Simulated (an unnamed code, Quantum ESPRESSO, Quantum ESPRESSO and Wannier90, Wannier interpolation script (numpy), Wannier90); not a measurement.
# 1T ScF2 monolayer: intrinsic Hall effects

How large a transverse current does the Berry curvature of 1T ScF2 monolayer drive, and how does it follow the filling?

Calculated with Quantum ESPRESSO and Wannier90; PBE, plane waves, spinors with spin–orbit coupling; Wannier interpolation.

### Step 1. Set-up

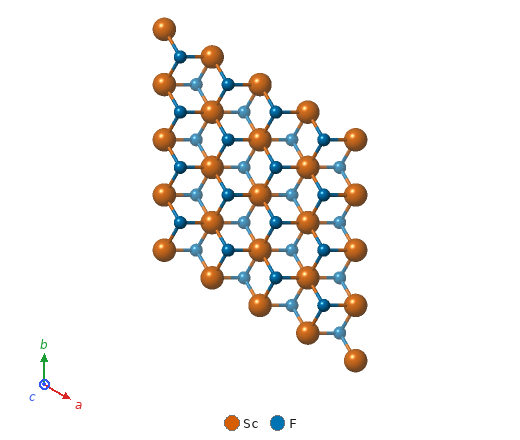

The cell as given, from above (scandium orange, fluorine blue). 4×4×1 cells are drawn. Some periodic images of atoms are drawn too.

The cell holds 3 atoms: 1 Sc and 2 F. Its edges and angles: a = 3.114 Å, b = 3.114 Å, c = 15.620 Å, α = 90.0°, β = 90.0°, γ = 120.0°. own sheet built from covalent radii, 13 A of vacuum; start for a relaxation. Vacuum lies along c.

 

### Step 2. Coarse relaxation

The built sheet is only a guess, so atoms and in-plane cell are relaxed first, cheaply: no spin–orbit coupling and a coarse mesh. The height of the cell is held.

Contents of input.yaml:

```yaml
crystal:
  lattice:
    - [3.11444, 0.0, 0.0]
    - [-1.55722, 2.697184, 0.0]
    - [0.0, 0.0, 15.62]
  atoms:
    - { symbol: Sc, position: [0.0, 0.0, 0.5], spin: 1.0 }
    - { symbol: F, position: [0.33333333, 0.66666667, 0.58385461] }
    - { symbol: F, position: [0.66666667, 0.33333333, 0.41614539] }
magnetization:
  spin_polarized: true
kpoints:
  mp_grid: { grid: [6, 6, 1] }
scf:
  occupations: { method: fermi_dirac, width: 0.05 }
  max_iter: 100
hamiltonian:
  xc: pbe
relax:
  adjacent_minimum: "off"
  f_tol: 0.05
  max_steps: 40
  cell: { fix: [c, alpha, beta] }
```

Launch:

```sh
dft run input.yaml --threads 4 --pin off --max-ram 10240MiB --backend cpu --events-out ev --progress --plain --runs-dir out
```

Numbers of over 12 decimals in the logs are rounded to 6 here.

What it wrote:

```text
Engine: dft, aarch64-unknown-linux-gnu
Pseudopotentials: kind: paw
Pseudopotential: Sc, paw, valence charge 11, recommended cutoff 420 eV (normal), Sc.paw
Pseudopotential: F, paw, valence charge 7, recommended cutoff 420 eV (normal), F.paw
Functional definition: PBE
  parameter kappa = 0.804
  parameter beta = 0.066725
[...]
F+E_penalty+E_count = -3756.44138431 eV   max|allowed force component| = 8.892e-4 eV/Å   (the final SCF, on the basis selected at the relaxed cell)
  cell:  # Å, volume = 139.9342 Å³
    - [3.216297, 0.0, 0]
    - [-1.608148, 2.785395, 0]
    - [0, 0, 15.62]
  atoms:
    - { symbol: Sc, position: [0, 0, 0.500000] }
    - { symbol: F, position: [0.333333, 0.666667, 0.574127] }
    - { symbol: F, position: [0.666667, 0.333333, 0.425873] }
[key lines of the parts left out:]
SCF converged after 8 iterations
Magnetization: 0.8255 μB (12.9128 up, 12.0872 down)
Free energy (F): -3756.441384 eV
Fermi energy:    0.997294 eV
P = ⅓ Tr σ = 0.0139 GPa (0.139 kbar)
```

Elapsed: 5.8 s, on 4 threads of Arm Neoverse V1, shared host; peak memory 0.43 GiB; 20 s of CPU time.

Step by step:

```
step  energy less that of the first step (eV)  largest force component (eV/Å)  pressure (GPa)  volume (Å³)
   1                                   0.0000                          0.7587           -1.03       131.21
   2                                  -0.0872                          0.1360           -0.25       137.36
   3                                  -0.0888                          0.0031           -0.02       138.24
  4*                                  -0.1010                          0.0042            0.15       138.24
   5                                  -0.1008                          0.0095            0.08       139.24
   6                                  -0.1002                          0.0007            0.00       139.93
  7*                                  -0.1021                          0.0009            0.01       139.93
```

Relaxation steps marked * repeat the geometry before them on a plane-wave basis chosen anew for their cell, so energy and pressure can jump there.

Forces are held to the 12 operations that the run works with; a distortion that breaks them can't arise in this run.

| cell as run | before | after | change |
| --- | --- | --- | --- |
| a (Å) | 3.114 | 3.216 | +3.3 % |
| b (Å) | 3.114 | 3.216 | +3.3 % |

The atoms that moved most (Å, along periodic axes as changes of fractional coordinates times the final cell, across vacuum about the mean position):

| atom | dx | dy | dz | length |
| --- | --- | --- | --- | --- |
| F3 | 0.000 | 0.000 | 0.152 | 0.152 |
| F2 | 0.000 | 0.000 | -0.152 | 0.152 |

The relaxed structure:

```
Sc F
1.0
     3.21630    0.00000    0.00000
    -1.60815    2.78539    0.00000
     0.00000    0.00000   15.62000
Sc F
1 2
Direct
  0.00000 0.00000 0.50000
  0.33333 0.66667 0.57413
  0.66667 0.33333 0.42587
```

### Step 3. Relaxation

A finer mesh and a tighter force limit carry the relaxation on; a new start also renews the basis for the changed cell.

input.yaml, the sections that differ from step 2:

```yaml
crystal:
  lattice:
    - [3.2162969111, 0.0, 0.0]
    - [-1.6081484555, 2.7853948311, 0.0]
    - [0.0, 0.0, 15.62]
  atoms:
    - { symbol: Sc, position: [0.0, 0.0, 0.5], spin: 1.0 }
    - { symbol: F, position: [0.3333333333, 0.6666666667, 0.5741268615] }
    - { symbol: F, position: [0.6666666667, 0.3333333333, 0.4258731385] }
kpoints:
  mp_grid: { grid: [9, 9, 1] }
relax:
  adjacent_minimum: "off"
  f_tol: 0.01
  max_steps: 60
  cell: { fix: [c, alpha, beta] }
# magnetization, scf, hamiltonian: as in step 2
```

What it wrote:

```text
[...]
Crystal: 3 atoms, lattice volume = 139.934 Å³
Basis set: ecut = 420 eV, 2789 PW (Γ), exchange–correlation on 48×48×216 points (8 copies of the dense FFT grid, shifted against one another)
Bands: 17, of which v1, the nominal top of the filled ones, is band 13 counted from 1 (12 counted from 0)
Symmetry: 12 space group operations
[...]
--- Relaxed structure (1 steps of the walk, 1 accepted, 1 SCFs on fresh bases) ---
[...]
cell:  # Å, volume = 139.9342 Å³
    - [3.216297, -2.8867446555918552e-11, 0.0]
    - [-1.608148, 2.785395, 0.0]
    - [0.0, 0.0, 15.62]
  atoms:
    - { symbol: Sc, position: [0.0, 0.0, 0.500000] }
    - { symbol: F, position: [0.333333, 0.666667, 0.5741268615] }
    - { symbol: F, position: [0.666667, 0.333333, 0.4258731385] }
[key lines of the parts left out:]
SCF converged after 4 iterations
Magnetization: 0.8284 μB (12.9142 up, 12.0858 down)
Free energy (F): -3756.434975 eV
Fermi energy:    0.999398 eV
P = ⅓ Tr σ = 0.0350 GPa (0.350 kbar)
```

The job ended after 2.3 s (4 threads; peak memory 0.45 GiB).

Little changed from the start: no atom moved by 0.005 Å and no cell edge by 0.1 %.

The relaxations use PAW potentials, the runs below norm-conserving ones.

### Step 4. Self-consistent run

Without spin–orbit coupling the anomalous Hall conductivity of a collinear magnet vanishes, so the run uses two-component states. It also sets the energy scale for the windows of the Wannier step. With the coupling on, the direction of the moments lowers the symmetry and decides which components may be finite.

Starting order: parallel moments, majority spin along (0.00, 0.00, 1.00).

Contents of scf.in:

```
&control
  calculation = 'scf', prefix = 'w', outdir = './tmp', pseudo_dir = './pseudo'
/
&system
  ibrav = 0, nat = 3, ntyp = 2
  ecutwfc = 71
  occupations = 'smearing', smearing = 'fd', degauss = 0.003675
  nbnd = 39
  noncolin = .true., lspinorb = .true.
  starting_magnetization(1) = 0.136, angle1(1) = 0.0000, angle2(1) = 0.0000
/
&electrons
  conv_thr = 1e-09, mixing_beta = 0.4, mixing_mode = 'plain', electron_maxstep = 100
/
CELL_PARAMETERS angstrom
 3.21629691 -0.00000000 0.00000000
 -1.60814846 2.78539483 0.00000000
 0.00000000 0.00000000 15.62000000
ATOMIC_SPECIES
 Sc 1.0 Sc.upf
 F 1.0 F.upf
ATOMIC_POSITIONS crystal
 Sc 0.00000000 0.00000000 0.50000000
 F 0.33333333 0.66666667 0.57412686
 F 0.66666667 0.33333333 0.42587314
K_POINTS automatic
 8 8 1 0 0 0
```

Launch:

```sh
OMP_NUM_THREADS=1 mpirun -n 4 pw.x -nk 4 -in scf.in > scf.out
```

What it wrote:

```text
[excerpt: banner, timings and solver notes left out]
Program PWSCF v.7.5 starts
     bravais-lattice index     =            0
     lattice parameter (alat)  =       6.0779  a.u.
     unit-cell volume          =     944.3229 (a.u.)^3
     number of atoms/cell      =            3
     number of atomic types    =            2
     number of electrons       =        25.00
     number of Kohn-Sham states=           39
     kinetic-energy cutoff     =      71.0000  Ry
     charge density cutoff     =     284.0000  Ry
     scf convergence threshold =      1.0E-09
     mixing beta               =       0.4000
     number of iterations used =            8  plain     mixing
     Exchange-correlation= PBE
                           (   1   4   3   4   0   0   0)
     Noncollinear calculation with spin-orbit
     celldm(1)=   6.077920  celldm(2)=   0.000000  celldm(3)=   0.000000
     celldm(4)=   0.000000  celldm(5)=   0.000000  celldm(6)=   0.000000
     crystal axes: (cart. coord. in units of alat)
               a(1) = (   1.000000  -0.000000   0.000000 )
               a(2) = (  -0.500000   0.866025   0.000000 )
               a(3) = (   0.000000   0.000000   4.856517 )
     reciprocal axes: (cart. coord. in units 2 pi/alat)
               b(1) = (  1.000000  0.577350 -0.000000 )
               b(2) = (  0.000000  1.154701 -0.000000 )
               b(3) = ( -0.000000 -0.000000  0.205909 )
     PseudoPot. # 1 for Sc read from file:
     ./pseudo/Sc.upf
     Pseudo is Norm-conserving + core correction, Zval = 11.0
     Generated using ONCVPSP code by D. R. Hamann
     PseudoPot. # 2 for F  read from file:
     ./pseudo/F.upf
     Pseudo is Norm-conserving + core correction, Zval =  7.0
     Generated using ONCVPSP code by D. R. Hamann
     atomic species   valence    mass     pseudopotential
     Sc               11.00     1.00000     Sc( 1.00)
     F                 7.00     1.00000     F ( 1.00)
     12 Sym. Ops., with inversion, found
   Cartesian axes
     site n.     atom                  positions (alat units)
         1        Sc     tau(   1) = (   0.0000000   0.0000000   2.4282584  )
         2        F      tau(   2) = (  -0.0000000   0.5773503   2.7882567  )
         3        F      tau(   3) = (   0.5000000   0.2886751   2.0682601  )
     number of k points=    10  Fermi-Dirac smearing, width (Ry)=  0.0037
                       cart. coord. in units 2pi/alat
        k(    1) = (   0.0000000   0.0000000   0.0000000), wk =   0.0156250
[... cut ...]
     0.4929   1.4242   1.4635   2.1597   2.1990   2.9020   3.0763   3.2578
     3.3082   3.6879   4.2902   4.6362   5.2314   5.2960   5.5993
          k = 0.1250 0.5052 0.0000 (  9553 PWs)   bands (ev):
   -50.3203 -49.6517 -29.7121 -29.2458 -29.0536 -28.8802 -28.4616 -28.2850
   -25.6156 -25.5469 -25.1218 -24.9740  -8.3028  -8.1436  -7.7901  -7.6736
    -7.4075  -7.3329  -7.1927  -7.1635  -7.1125  -7.0884  -6.8772  -6.8160
     0.3038   1.2317   1.8725   2.2366   2.5738   3.1256   3.2274   3.4657
     3.5835   3.9300   5.7605   6.2422   6.7406   6.7878   7.2494
          k = 0.2500 0.4330 0.0000 (  9534 PWs)   bands (ev):
   -50.3203 -49.6517 -29.6345 -29.2441 -29.1246 -28.8031 -28.5334 -28.3607
   -25.4662 -25.3743 -25.2477 -25.1111  -8.0868  -7.9553  -7.8385  -7.6928
    -7.5326  -7.4530  -7.2601  -7.1928  -7.1816  -7.0962  -6.8481  -6.7879
     0.7470   1.2899   1.7881   1.9975   2.1958   3.0296   3.2471   3.3726
     3.5724   3.7609   5.8693   6.2268   6.4983   6.5462   7.0900
          k = 0.2500 0.5774 0.0000 (  9550 PWs)   bands (ev):
   -50.3137 -49.6451 -29.6445 -29.2363 -29.1911 -28.7904 -28.5241 -28.4311
   -25.4532 -25.3535 -25.2344 -25.1007  -8.0544  -7.9164  -7.8765  -7.7481
    -7.5761  -7.4774  -7.2179  -7.1494  -7.1324  -7.0655  -6.9930  -6.9261
     0.8240   1.5647   1.7800   1.8635   2.4465   2.6193   3.3285   3.4593
     3.6701   3.8187   7.4396   7.8900   7.9943   8.1202   8.1232
     the Fermi energy is     0.9917 ev
!    total energy              =    -195.74890333 Ry
     estimated scf accuracy    <          7.1E-11 Ry
     smearing contrib. (-TS)   =      -0.00056911 Ry
     internal energy E=F+TS    =    -195.74833422 Ry
     The total energy is F=E-TS. E is the sum of the following terms:
     one-electron contribution =    -817.46704696 Ry
     hartree contribution      =     412.48529873 Ry
     xc contribution           =     -38.54842038 Ry
     ewald contribution        =     247.78183439 Ry
     total magnetization       =    -0.00     0.00     0.93 Bohr mag/cell
     absolute magnetization    =     0.93 Bohr mag/cell
     convergence has been achieved in  12 iterations
     XML data file, charge density, pseudopotentials, collected wavefunctions
     Called by init_run:
     Called by electrons:
     Called by c_bands:
     Called by *egterg:
     Called by h_psi:
     General routines
     Parallel routines
=------------------------------------------------------------------------------=
   JOB DONE.
=------------------------------------------------------------------------------=
=------------------------------------------------------------------------------=
   JOB DONE.
=------------------------------------------------------------------------------=
```

Numbers from this step:

```yaml
fermi_energy: 0.9917 eV
magnetization: 0, 0, 0.93 μB
absolute_magnetization: 0.93 μB
```

Spin moment in the sphere by atom:

```csv
atom,x (μB),y (μB),z (μB),size
Sc1,0.000,0.000,0.514,0.514
F2,0.000,0.000,0.030,0.030
F3,0.000,0.000,0.030,0.030
```

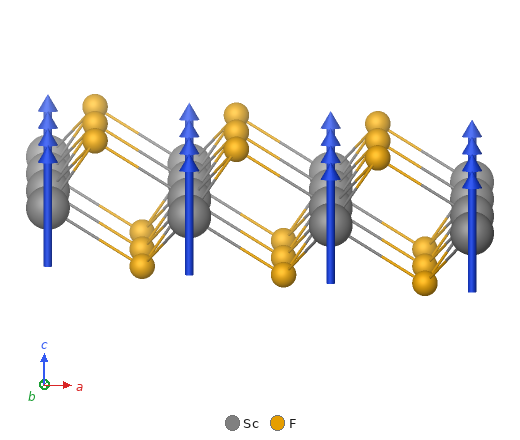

Spin moment in the sphere as arrows, the longest 0.514 μB. 3×3×1 cells are drawn. Some periodic images of atoms are drawn too.

The run ends ferromagnetic, in the typed pattern.

### Step 5. Reference path

A path that lies mostly off the mesh serves as the test of the interpolation.

Contents of bands.in:

```
&control
  calculation = 'bands', prefix = 'w', outdir = './tmp', pseudo_dir = './pseudo', verbosity = 'low'
/
&system
  ibrav = 0, nat = 3, ntyp = 2
  ecutwfc = 71
  occupations = 'smearing', smearing = 'fd', degauss = 0.003675
  nbnd = 39
  noncolin = .true., lspinorb = .true.
  starting_magnetization(1) = 0.136, angle1(1) = 0.0000, angle2(1) = 0.0000
/
&electrons
  conv_thr = 1e-09, mixing_beta = 0.4, mixing_mode = 'plain', electron_maxstep = 100, diago_full_acc = .true.
/
CELL_PARAMETERS angstrom
 3.21629691 -0.00000000 0.00000000
 -1.60814846 2.78539483 0.00000000
 0.00000000 0.00000000 15.62000000
ATOMIC_SPECIES
 Sc 1.0 Sc.upf
 F 1.0 F.upf
ATOMIC_POSITIONS crystal
 Sc 0.00000000 0.00000000 0.50000000
 F 0.33333333 0.66666667 0.57412686
 F 0.66666667 0.33333333 0.42587314
K_POINTS crystal_b
4
 0.00000000 0.00000000 0.00000000 10
 0.50000000 0.00000000 0.00000000 10
 0.33333333 0.33333333 0.00000000 10
 0.00000000 0.00000000 0.00000000 10
```

Launch:

```sh
OMP_NUM_THREADS=1 mpirun -n 4 pw.x -nk 4 -in bands.in > bands.out
```

What it wrote:

```text
[excerpt: banner, timings and solver notes left out]
[banner, memory and clock lines left out]
     bravais-lattice index     =            0
     lattice parameter (alat)  =       6.0779  a.u.
     unit-cell volume          =     944.3229 (a.u.)^3
     number of atoms/cell      =            3
     number of atomic types    =            2
     number of electrons       =        25.00
     number of Kohn-Sham states=           39
     kinetic-energy cutoff     =      71.0000  Ry
     charge density cutoff     =     284.0000  Ry
     Exchange-correlation= PBE
[...]
2.8364   2.9556   3.3528   3.4257   3.5477   3.6091   3.6828
          k = 0.0000 0.0000 0.0000 (  9577 PWs)   bands (ev):
   -50.3830 -49.7147 -29.4770 -29.2252 -28.7753 -28.7142 -28.2718 -27.9719
   -25.8834 -25.8232 -25.1521 -25.0399  -8.2027  -8.0408  -7.6470  -7.6140
    -7.5602  -7.5262  -6.7913  -6.7555  -6.6879  -6.6600  -6.6461  -6.6070
     1.0974   1.1360   1.1441   1.4843   1.5750   1.9319   2.2126   2.2226
     2.8833   2.9605   3.3368   3.3433   3.4822   3.5432   3.6662
     XML data file, pseudopotentials, collected wavefunctions
```

### Step 6. States on the Wannier mesh

This interface needs every point of a uniform mesh, without symmetry, and many empty states for the outer window.

Contents of nscf.in:

```
&control
  calculation = 'nscf', prefix = 'w', outdir = './tmp', pseudo_dir = './pseudo', verbosity = 'low'
/
&system
  ibrav = 0, nat = 3, ntyp = 2
  ecutwfc = 71
  occupations = 'smearing', smearing = 'fd', degauss = 0.003675
  nbnd = 102
  noncolin = .true., lspinorb = .true.
  starting_magnetization(1) = 0.136, angle1(1) = 0.0000, angle2(1) = 0.0000
  nosym = .true., noinv = .true.
/
&electrons
  conv_thr = 1e-09, mixing_beta = 0.4, mixing_mode = 'plain', electron_maxstep = 100, diago_full_acc = .true.
/
CELL_PARAMETERS angstrom
 3.21629691 -0.00000000 0.00000000
 -1.60814846 2.78539483 0.00000000
 0.00000000 0.00000000 15.62000000
ATOMIC_SPECIES
 Sc 1.0 Sc.upf
 F 1.0 F.upf
ATOMIC_POSITIONS crystal
 Sc 0.00000000 0.00000000 0.50000000
 F 0.33333333 0.66666667 0.57412686
 F 0.66666667 0.33333333 0.42587314
K_POINTS crystal
25
 0.0000000000 0.0000000000 0.0000000000 0.04000000
 0.0000000000 0.2000000000 0.0000000000 0.04000000
 0.0000000000 0.4000000000 0.0000000000 0.04000000
 ... (the rest of the uniform mesh)
```

Launch:

```sh
OMP_NUM_THREADS=1 mpirun -n 4 pw.x -nk 4 -in nscf.in > nscf.out
```

What it wrote:

```text
[excerpt: banner, timings and solver notes left out]
[banner, memory and clock lines left out]
     bravais-lattice index     =            0
     lattice parameter (alat)  =       6.0779  a.u.
     unit-cell volume          =     944.3229 (a.u.)^3
     number of atoms/cell      =            3
     number of atomic types    =            2
     number of electrons       =        25.00
     number of Kohn-Sham states=          102
     kinetic-energy cutoff     =      71.0000  Ry
     charge density cutoff     =     284.0000  Ry
[...]
14.4850  14.5175  14.5617  14.6380  15.3169  15.5214  15.6594  15.7387
    16.8953  17.0203  17.0946  17.1742  17.6967  17.8951  18.2828  18.3777
    19.0320  19.0871  19.2608  19.2841  20.4540  20.5789  20.7524  20.9363
    21.2034  21.3248  21.8385  21.9738  23.1623  23.2651  23.3351  23.3459
    23.8741  23.9710  24.1424  24.2309  24.3884  24.5177
     the Fermi energy is     0.9761 ev
     (compare with:     0.9917 eV, computed in scf)
     XML data file, pseudopotentials, collected wavefunctions
```

### Step 7. The interface to Wannier90

Overlaps between neighbouring points give spreads and the position operator; the spin matrices serve the spin current.

Contents of pw2wan.in:

```
&inputpp
  outdir = './tmp', prefix = 'w', seedname = 'w'
  write_mmn = .true., write_amn = .true., write_spn = .true., spn_formatted = .true.
/
```

Launch:

```sh
OMP_NUM_THREADS=1 mpirun -n 4 pw2wannier90.x -in pw2wan.in > pw2wannier90.out
```

What it wrote:

```text
[excerpt: banner, timings and solver notes left out]
[banner, memory and clock lines left out]
     Reading nscf_save data
     ./tmp/w.save/
     IMPORTANT: XC functional enforced from input :
     Exchange-correlation= PBE
                           (   1   4   3   4   0   0   0)
     Any further DFT definition will be discarded
     Please, verify this is what you really want
     Reading collected, re-writing distributed wavefunctions
      Spin CASE ( non-collinear )
  Wannier mode is: standalone
  -----------------
  *** Reading nnkp
  -----------------
[...]
0.000000    0.000000    2.428258  2  1  1    1.000000
[... cut ...]
  *** Compute  A projections
  Number of local k points =       25
  AMN calculated
  ---------------
  *** Compute  M
  ---------------
  Number of local k points =       25
  MMN calculated
  ------------------
  *** Compute  Spin
  ------------------
  Number of local k points =       25
  SPIN calculated
  *** Orbital terms are not computed
  *** SHC terms are not computed
  ----------------
  *** Write bands
  ----------------
  *** Plot info is not printed
  *** Parity info is not printed
  ------------
  *** Stop pp
  ------------
     Internal routines:
     Internal routines:
```

(Part 1 of 3 ends here.)

[Logs and program files are shortened in this print: banners, set-up blocks, solver, clock and traceback lines can be left out without a mark of their own.]

[Logs are printed without paths, hosts, clocks, repeated set-up lines and the standing remarks that a program may print on its own settings, such as how far it seeks lower states.]

[Hosts, paths, dates, database ids (printed as entryN), source tags and the programs' standing remarks are cut or masked in the printed files.]

[Where a cell is said to come from a database of computed structures, the database is the Materials Project.]

[Lattice constants of own cells that a recipe calls measured were typed without a cited source.]
